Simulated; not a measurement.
# Molecular dynamics, with input and output: C$_{2}$H$_{7}$BO$_{2}$S (part 4 of 4)

Continued. System: C$_{2}$H$_{7}$BO$_{2}$S, SMILES BSC(O)OC. Method: RKS BHLYP-D4/STO-3G. It belongs to a series of runs on one base structure; here: dynamics from the start.

Geometry of the input (Å):
```
B  0.5652  -2.2629  0.4854
S  -0.6833  -1.4011  -0.3329
C  0.2038  0.1762  -0.8255
O  0.4637  0.2265  -2.2303
O  -0.5938  1.3377  -0.5125
C  -0.6419  1.5302  0.9229
H  1.6230  -1.8084  0.6350
H  0.3215  -3.3184  0.9006
H  1.1867  0.1874  -0.3098
H  -0.4287  0.5123  -2.6057
H  -1.2518  2.4233  1.1043
H  0.3615  1.6899  1.3480
H  -1.1053  0.6726  1.4354
```

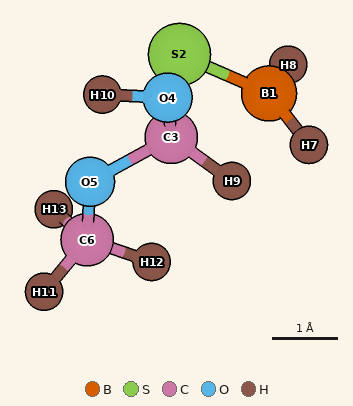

*The geometry at step 191 of the log (ball-and-stick view, seen at a tilt; atoms are numbered from 1 in the order of the input).*

Trajectory as extended XYZ, continued:
```
13
Properties=species:S:1:pos:R:3:forces:R:3 step=125 time_fs=62.5 energy=-17579.89136 temperature=403.1
B     0.4286   -2.0681    0.6888    0.5447   0.3843  -0.7219
S    -0.8080   -1.3048   -0.2551    0.7927   0.9757  -0.1727
C     0.1682    0.2442   -0.8774   -2.1189   0.8442   1.2554
O     0.2853    0.3608   -2.2832   -0.4987   0.2867  -0.6190
O    -0.5477    1.4831   -0.5173   -0.5277  -0.4399  -1.1794
C    -0.5059    1.7544    0.8869    1.0787   1.2932   0.9362
H     1.5488   -1.6939    0.6018   -0.6874  -0.1506   0.3743
H     0.1581   -2.9913    1.3259   -0.0263  -0.1812   0.1127
H     1.1234    0.2414   -0.3327    0.7051  -0.3531  -0.3492
H    -0.4858    1.0154   -2.5006    0.9252  -0.8358   0.3921
H    -0.4172    2.8634    1.1195   -0.6619  -1.2866  -0.8299
H     0.4300    1.3513    1.2300    0.8346  -0.4663   1.0361
H    -1.3070    1.3167    1.4948   -0.3601  -0.0706  -0.2349
13
Properties=species:S:1:pos:R:3:forces:R:3 step=132 time_fs=66.0 energy=-17579.82893 temperature=255.2
B     0.4233   -2.0628    0.6827   -0.1651  -0.4599   1.1104
S    -0.8188   -1.2830   -0.2592    0.9429   0.2694  -0.0085
C     0.1663    0.2404   -0.8668   -1.6909   1.8028   0.5846
O     0.2655    0.3869   -2.2894    1.6477  -1.6460   0.2400
O    -0.5412    1.4857   -0.5048    0.0211  -0.6290  -0.7496
C    -0.4916    1.7508    0.9025    1.7039  -0.8617   1.9033
H     1.5006   -1.6356    0.6887    0.1116   0.1477  -0.1594
H     0.2482   -2.9627    1.4659   -0.3017   0.8035  -1.2832
H     1.1400    0.2691   -0.3108    0.0154  -0.5782  -0.8991
H    -0.4619    1.0116   -2.5468   -0.8038   0.5440   0.4649
H    -0.4214    2.8428    1.0826   -0.3988  -0.3152  -0.3287
H     0.4873    1.3168    1.3505   -1.9929   0.6203  -0.4952
H    -1.3882    1.3367    1.4469    0.9106   0.3023  -0.3795
13
Properties=species:S:1:pos:R:3:forces:R:3 step=140 time_fs=70.0 energy=-17579.82615 temperature=250.5
B     0.4023   -2.0650    0.6994    0.4071   1.3228   0.5101
S    -0.8337   -1.2672   -0.2542    0.9083  -0.1815   0.2566
C     0.1563    0.2455   -0.8524   -1.2965   1.6176  -0.1395
O     0.2575    0.3984   -2.2730    0.2529  -0.6150  -0.5297
O    -0.5482    1.4960   -0.5110    1.0985  -1.1802   0.3559
C    -0.4590    1.7333    0.9207   -2.1505   1.2377  -0.5742
H     1.4647   -1.5906    0.7271    0.0449   0.0892  -0.4276
H     0.3129   -2.8614    1.5389   -0.9090  -0.5253  -0.5860
H     1.1631    0.2294   -0.3608   -0.2419  -0.3066  -0.4707
H    -0.4872    1.0563   -2.5181    0.4355  -0.5531   0.7455
H    -0.4729    2.8290    1.0463    0.4376  -0.1961   0.1237
H     0.3725    1.2857    1.4320    0.9463  -0.3579   0.2703
H    -1.4010    1.3901    1.3659    0.0667  -0.3518   0.4657
13
Properties=species:S:1:pos:R:3:forces:R:3 step=147 time_fs=73.5 energy=-17579.79811 temperature=281.1
B     0.3956   -2.0654    0.7108    0.6507   2.9296  -0.6560
S    -0.8444   -1.2474   -0.2509    0.6742  -0.7402   0.5875
C     0.1212    0.2523   -0.8430    0.4651   0.4871  -1.0246
O     0.2626    0.3999   -2.2696   -0.7378  -0.2376  -0.0622
O    -0.5530    1.4967   -0.5100    1.1871  -0.8306   0.7638
C    -0.4547    1.7244    0.9244   -1.9253   1.5646   0.0867
H     1.4609   -1.5450    0.7207   -0.4863  -0.4506  -0.2769
H     0.2723   -2.8248    1.5369   -0.8246  -1.3202   0.2181
H     1.1701    0.1550   -0.4590   -0.5400   0.1825   0.3234
H    -0.5077    1.0440   -2.4564    0.4426  -0.4394  -0.0806
H    -0.4622    2.8338    1.0718    0.6852  -0.8384  -0.0181
H     0.3407    1.2171    1.4703    0.5934   0.1092  -0.2524
H    -1.4053    1.4102    1.3654   -0.1846  -0.4160   0.3914
13
Properties=species:S:1:pos:R:3:forces:R:3 step=154 time_fs=77.0 energy=-17579.76402 temperature=221.5
B     0.4015   -2.0514    0.7166   -1.3866   0.8084  -0.0665
S    -0.8575   -1.2322   -0.2532    0.5810  -1.1061   0.9101
C     0.0840    0.2635   -0.8450    0.7251  -0.8682  -1.8191
O     0.2546    0.4015   -2.2785    0.0013  -1.0783   0.7569
O    -0.5572    1.4897   -0.5112    0.5259   0.5374   1.3603
C    -0.4692    1.7246    0.9311   -0.9193  -2.8269   0.6323
H     1.4450   -1.5605    0.6875    0.4320  -0.1161   0.0828
H     0.1837   -2.9322    1.4902   -0.0531   0.5242  -1.0406
H     1.1113    0.0853   -0.5246    0.6284   0.5386   1.1087
H    -0.5121    1.0044   -2.4312   -0.9962   0.8324  -0.9614
H    -0.4256    2.7491    1.1444    0.5810   2.5259  -0.0235
H     0.3854    1.1972    1.4417   -0.8187   0.5540  -0.7060
H    -1.4275    1.4110    1.4150    0.6993  -0.3253  -0.2340
13
Properties=species:S:1:pos:R:3:forces:R:3 step=162 time_fs=81.0 energy=-17579.76429 temperature=186.2
B     0.4079   -2.0302    0.7283   -1.7887   0.5667  -1.1025
S    -0.8633   -1.2296   -0.2531    0.5699  -1.3357   1.0792
C     0.0604    0.2578   -0.8462    2.5715  -1.2978  -0.7935
O     0.2454    0.3998   -2.2785   -2.2417   0.7211   0.2138
O    -0.5513    1.4718   -0.4964   -0.5498   1.8933   1.2210
C    -0.4784    1.7292    0.9435    0.0406   2.6258  -0.2939
H     1.4648   -1.5607    0.6791    0.2524  -0.1528   0.3418
H     0.1265   -2.9899    1.3558    0.2595   0.5305  -0.3848
H     1.1048    0.0648   -0.4619   -0.6335   0.8435   0.1211
H    -0.5768    1.0250   -2.4547    1.4547  -1.0383  -0.2383
H    -0.3527    2.8366    1.2293   -0.2496  -1.5760  -1.4103
H     0.3895    1.2602    1.3472    0.9056  -0.9901   0.8531
H    -1.3866    1.4365    1.4494   -0.5910  -0.7901   0.3934
13
Properties=species:S:1:pos:R:3:forces:R:3 step=169 time_fs=84.5 energy=-17579.91812 temperature=299.5
B     0.4008   -2.0045    0.7324   -1.0870   1.4482  -2.2793
S    -0.8655   -1.2332   -0.2481    0.6035  -1.1112   0.8943
C     0.0696    0.2386   -0.8518    1.6483   0.2285   0.0054
O     0.2255    0.4073   -2.2783    1.2334  -1.6841   0.7206
O    -0.5503    1.4618   -0.4805   -0.6822   1.6111   0.8097
C    -0.4819    1.7438    0.9552    1.5212  -1.6364   0.2857
H     1.4794   -1.6079    0.6778    0.3053   0.2560   0.3256
H     0.1548   -2.9695    1.2386   -0.3796  -1.2569   0.9688
H     1.0959    0.0984   -0.3859   -0.6806   0.5038  -0.7053
H    -0.5562    0.9585   -2.5053   -1.2730   0.8673  -0.2498
H    -0.3070    2.8076    1.1655   -0.5845   0.1661  -0.5043
H     0.4396    1.2371    1.3645   -1.0890   0.2946  -0.0472
H    -1.3825    1.3652    1.4910    0.4640   0.3129  -0.2244
13
Properties=species:S:1:pos:R:3:forces:R:3 step=176 time_fs=88.0 energy=-17579.85513 temperature=260.1
B     0.3939   -1.9689    0.7233   -0.3458  -1.8236  -0.9090
S    -0.8603   -1.2414   -0.2536    0.5269  -0.4569   0.5687
C     0.0886    0.2240   -0.8595   -0.1713   2.1121   0.3703
O     0.2085    0.4070   -2.2717    0.8054  -1.0663  -0.5296
O    -0.5517    1.4607   -0.4556   -0.4335   0.2903  -0.6055
C    -0.4737    1.7305    0.9552   -1.4783  -0.5948  -0.2761
H     1.5105   -1.6484    0.6304   -0.2265   0.4349   0.4057
H     0.1706   -3.0339    1.2186   -0.0153   1.1898  -0.0407
H     1.1016    0.2039   -0.3866   -0.0838  -0.4382  -0.5833
H    -0.5829    0.9569   -2.5672   -0.2200  -0.0483   0.7415
H    -0.3225    2.8072    1.0557   -0.5463   0.2330   0.3924
H     0.3433    1.2406    1.4062    2.0024  -0.7947   0.7997
H    -1.3576    1.3096    1.4967    0.1860   0.9628  -0.3341
13
Properties=species:S:1:pos:R:3:forces:R:3 step=184 time_fs=92.0 energy=-17579.94162 temperature=384.1
B     0.3811   -1.9541    0.7122    0.7187  -1.5528  -0.2596
S    -0.8485   -1.2536   -0.2610    0.4222   0.6054   0.0322
C     0.1196    0.2420   -0.8533   -1.6237   1.4407  -0.6481
O     0.1906    0.3871   -2.2717    0.0286  -0.4335  -0.4659
O    -0.5462    1.4707   -0.4479    0.3208  -0.6251  -1.7938
C    -0.4720    1.7081    0.9371    1.9840   0.8285   2.0022
H     1.5057   -1.6078    0.6353   -0.6511   0.1592   0.4150
H     0.1416   -2.9727    1.2609    0.0520   0.7365  -0.0286
H     1.1423    0.2418   -0.4851    0.8431  -0.5867   0.5567
H    -0.6247    0.9480   -2.4834    0.0772  -0.1576   0.2173
H    -0.4312    2.8303    1.0534    0.0529  -1.2334   0.2758
H     0.4049    1.2046    1.4768   -0.9235   1.0802  -1.0494
H    -1.3420    1.3253    1.4320   -1.3011  -0.2614   0.7461
13
Properties=species:S:1:pos:R:3:forces:R:3 step=191 time_fs=95.5 energy=-17579.85293 temperature=350.0
B     0.3724   -1.9438    0.6995    0.6011   0.9260  -0.9556
S    -0.8305   -1.2599   -0.2653   -0.1655   1.3376  -0.6525
C     0.1441    0.2650   -0.8540    1.1537  -0.5013  -0.4272
O     0.1742    0.3653   -2.2830   -0.6486   0.1959   0.2697
O    -0.5425    1.4669   -0.4648    0.6013  -0.0804  -0.3624
C    -0.4562    1.6956    0.9453   -1.1616  -1.5509   1.8264
H     1.4361   -1.5427    0.6412    0.7115   0.2213   0.3603
H     0.0974   -2.8034    1.3127   -0.4142  -2.1984   1.5662
H     1.2523    0.1947   -0.5254   -1.7810   0.0337   0.0917
H    -0.6463    0.9543   -2.3735    0.1665  -0.0950  -0.7303
H    -0.5131    2.7504    1.1295    0.7238   1.2714   0.0116
H     0.4128    1.2039    1.4517   -0.4167   0.7409  -0.5519
H    -1.3781    1.3285    1.4689    0.6297  -0.3008  -0.4464
13
Properties=species:S:1:pos:R:3:forces:R:3 step=199 time_fs=99.5 energy=-17579.83405 temperature=294.5
B     0.3504   -1.9360    0.6867    1.3319  -1.2911   2.2724
S    -0.8215   -1.2594   -0.2684   -1.1396   1.6700  -1.4593
C     0.1697    0.2805   -0.8638   -0.8217  -1.6677  -0.9146
O     0.1605    0.3311   -2.3024   -0.1745   0.3816   0.7571
O    -0.5417    1.4540   -0.4812    0.3738   0.9216   0.9737
C    -0.4564    1.6820    0.9705    0.6933   1.0396  -1.2017
H     1.4091   -1.4695    0.6754    0.2468  -0.2070   0.2417
H     0.0816   -2.7861    1.4611    0.2843   0.2224  -0.7208
H     1.2132    0.1425   -0.5099   -0.1139   0.3820   0.2669
H    -0.6342    0.9510   -2.3727   -0.0480   0.0363  -0.8193
H    -0.4919    2.7536    1.2198    0.6929   0.1142  -0.7084
H     0.4405    1.2204    1.3757    0.2429  -0.0327   0.4264
H    -1.3272    1.3433    1.4605   -1.5681  -1.5693   0.8861
13
Properties=species:S:1:pos:R:3:forces:R:3 step=206 time_fs=103.0 energy=-17579.66719 temperature=357.1
B     0.3358   -1.9364    0.6930    2.4355  -0.9366   3.0158
S    -0.8207   -1.2571   -0.2675   -1.0711   1.5826  -1.6366
C     0.1946    0.2893   -0.8847   -3.6174  -1.3334  -0.7471
O     0.1381    0.2988   -2.3139    0.8239   0.0609   0.2208
O    -0.5325    1.4518   -0.4975    0.3166   1.4172   1.4273
C    -0.4649    1.6724    0.9825    0.9285  -0.8803  -0.7695
H     1.3950   -1.4524    0.7659   -0.0418  -0.0731  -0.2636
H     0.1801   -2.7557    1.5250   -0.4238  -0.0343  -0.9317
H     1.1741    0.1817   -0.4712    1.7695  -0.0248   0.4156
H    -0.6102    0.9555   -2.4462   -0.2393   0.1764  -0.2027
H    -0.4132    2.7500    1.2488   -0.4915  -0.3540  -0.6870
H     0.5263    1.2507    1.3491   -1.6993   0.0668   0.0357
H    -1.3942    1.2031    1.4169    1.3101   0.3328   0.1228
13
Properties=species:S:1:pos:R:3:forces:R:3 step=213 time_fs=106.5 energy=-17579.58589 temperature=375.4
B     0.3549   -1.9249    0.7260    1.6625   0.5264   1.3593
S    -0.8190   -1.2532   -0.2706    0.1170   0.9638  -0.8166
C     0.1961    0.2836   -0.9089   -0.9651  -0.6397   1.5862
O     0.1153    0.2644   -2.3205   -0.1449   1.1346  -0.9328
O    -0.5180    1.4648   -0.5075    0.0609   1.1173   1.1472
C    -0.4724    1.6535    0.9828   -1.1014  -0.7121  -2.1870
H     1.3932   -1.4289    0.8356    0.2621   0.2913  -0.4946
H     0.2624   -2.7170    1.5296   -0.9488  -1.2316   0.1261
H     1.2559    0.2629   -0.4499   -1.2490  -0.3432  -1.0341
H    -0.6048    0.9877   -2.5090    0.9840  -0.9768   0.4539
H    -0.3800    2.7176    1.2452   -1.0239   0.0407  -0.3431
H     0.4572    1.2556    1.3071    1.1523  -1.1992   1.0412
H    -1.3662    1.0994    1.4025    1.1943   1.0286   0.0943
13
Properties=species:S:1:pos:R:3:forces:R:3 step=221 time_fs=110.5 energy=-17579.90916 temperature=611.2
B     0.4039   -1.9056    0.7914    0.7719   1.4634  -0.5681
S    -0.8142   -1.2464   -0.2846    1.6278   0.0799   0.7135
C     0.1778    0.2643   -0.9322   -2.2029  -0.1802   1.5951
O     0.0943    0.2381   -2.3299    0.7525  -0.0170  -1.1492
O    -0.4815    1.4824   -0.4989   -0.3304   0.6098   0.2376
C    -0.4914    1.6355    0.9716    3.2079  -1.4228  -1.8569
H     1.4791   -1.3503    0.8219   -1.2198  -0.8032   0.0831
H     0.2059   -2.7914    1.5006   -0.1973  -0.3324  -0.0150
H     1.2082    0.2747   -0.5580    0.6865  -0.6421   0.1204
H    -0.5319    0.9908   -2.5217   -0.4166   0.4234  -0.0775
H    -0.4668    2.6833    1.2177   -0.1738   0.8223   0.1154
H     0.4172    1.1273    1.3774   -0.4061   0.7380  -0.0102
H    -1.3009    1.1323    1.4155   -2.0997  -0.7390   0.8118
13
Properties=species:S:1:pos:R:3:forces:R:3 step=228 time_fs=114.0 energy=-17579.85313 temperature=463.5
B     0.4503   -1.8750    0.8371   -1.8388   0.0717  -1.3666
S    -0.7954   -1.2394   -0.3017    1.9453  -0.5582   1.6481
C     0.1443    0.2483   -0.9462   -0.5958   0.1896   1.3314
O     0.0868    0.2284   -2.3439   -0.6584   1.1495  -1.8367
O    -0.4542    1.5030   -0.4969   -0.1320  -0.3717  -0.2813
C    -0.4768    1.6084    0.9452   -1.6713  -0.2079   1.7033
H     1.4769   -1.3102    0.8456   -0.1828  -0.4429   0.4379
H     0.1545   -2.8567    1.4481    0.5622   0.9145  -0.3503
H     1.2161    0.2306   -0.6727    0.1621  -0.4483   0.6313
H    -0.5264    1.0212   -2.5434    0.3519  -0.6239   0.0490
H    -0.5433    2.6942    1.1921    0.6590  -0.6698  -0.1711
H     0.3596    1.0895    1.4388    0.4743   0.6449  -0.2092
H    -1.3847    1.1630    1.4930    0.9243   0.3526  -1.5857
13
Properties=species:S:1:pos:R:3:forces:R:3 step=235 time_fs=117.5 energy=-17579.80598 temperature=315.5
B     0.4892   -1.8519    0.8546   -3.7062  -0.1871  -2.4107
S    -0.7770   -1.2321   -0.3126    1.6328  -1.2627   2.3083
C     0.1103    0.2315   -0.9458    1.3905   0.9059  -0.0523
O     0.0791    0.2280   -2.3670   -0.3042   0.2780  -0.9458
O    -0.4338    1.5229   -0.5044    0.1960  -1.2438  -0.4567
C    -0.4681    1.5923    0.9336   -1.5685   0.8479   0.7732
H     1.4783   -1.3289    0.8710    1.4148   0.5703   0.4577
H     0.1839   -2.8371    1.3940    0.3830   0.2036   0.2812
H     1.2207    0.1573   -0.7260   -0.9064  -0.0049   0.6900
H    -0.5118    1.0120   -2.5783   -0.2424   0.1295  -0.0473
H    -0.4880    2.6566    1.1568    0.3096   0.5009   0.1725
H     0.3604    1.1457    1.4519    1.1168  -0.4260   0.1389
H    -1.3852    1.2097    1.4427    0.2841  -0.3117  -0.9090
13
Properties=species:S:1:pos:R:3:forces:R:3 step=243 time_fs=121.5 energy=-17579.85792 temperature=377.2
B     0.4687   -1.8174    0.8342    1.0348   1.1695  -1.0043
S    -0.7566   -1.2251   -0.3177    0.2172  -1.5654   1.8233
C     0.0943    0.2360   -0.9620    0.1668   0.7551  -0.2437
O     0.0781    0.2193   -2.3890   -0.9368   1.3554  -0.8984
O    -0.4216    1.5235   -0.5132    0.4215  -0.6965  -1.1652
C    -0.4684    1.6008    0.9193    0.9843   1.2521   0.2351
H     1.5781   -1.2815    0.9908   -2.1296  -0.7244  -0.3574
H     0.2656   -2.8091    1.3874   -0.2241  -0.1451   0.2297
H     1.1324    0.0670   -0.6938    1.0932   0.4811   0.6488
H    -0.5104    1.0336   -2.6129    0.5052  -0.8694   0.2546
H    -0.3890    2.6720    1.1551   -0.6736   0.0671  -0.0085
H     0.4125    1.1959    1.4323   -0.0884  -0.7694  -0.1024
H    -1.3991    1.1868    1.2922   -0.3705  -0.3100   0.5884
13
Properties=species:S:1:pos:R:3:forces:R:3 step=250 time_fs=125.0 energy=-17579.87959 temperature=355.1
B     0.4520   -1.7834    0.8027   -0.5738  -2.0616   1.0489
S    -0.7455   -1.2315   -0.3253   -0.7121  -1.3384   0.8589
C     0.0996    0.2390   -0.9689    1.5068   0.6635   0.1980
O     0.0629    0.2215   -2.4192    0.9084  -0.7704   1.0255
O    -0.4098    1.5262   -0.5298    0.1679  -0.1890  -1.4372
C    -0.4629    1.6194    0.9046   -0.3870  -0.7540  -0.1400
H     1.4459   -1.2865    1.0656    0.5026   0.8864  -0.3933
H     0.3271   -2.8035    1.4328   -0.4982   1.0549  -0.9247
H     1.1402    0.0642   -0.5470   -0.4597   0.8679  -1.0507
H    -0.4672    1.0291   -2.6233   -0.7034   1.0911  -0.1395
H    -0.4025    2.6775    1.1556   -0.4546   0.3614   0.1599
H     0.4047    1.1368    1.3663   -0.0160  -0.2896   0.3037
H    -1.4205    1.1438    1.2291    0.7191   0.4779   0.4905
```

Key numbers:

- outcome: finished
- mean temperature over the second half: 340 K
- trajectory: 250 steps, 125 fs
- ensemble: nvt_langevin
- temperature in the input: 400.0 K
- time step: 0.5 fs
- potential energy (last step): −17579.8797 eV
- mean-field energy (last step): −17579.5422 eV
- largest force (length of the vector) (last step): 2.383 eV/Å
- hardware: 1 thread of Arm Neoverse V1, 24 GiB of memory available, shared host
- wall time: 9.4 min
- peak memory: 0.095 GiB

Remarks:

So short a trajectory is not equilibrated. The logged temperature at the start can lie below the typed one, since it is counted over all degrees of freedom.
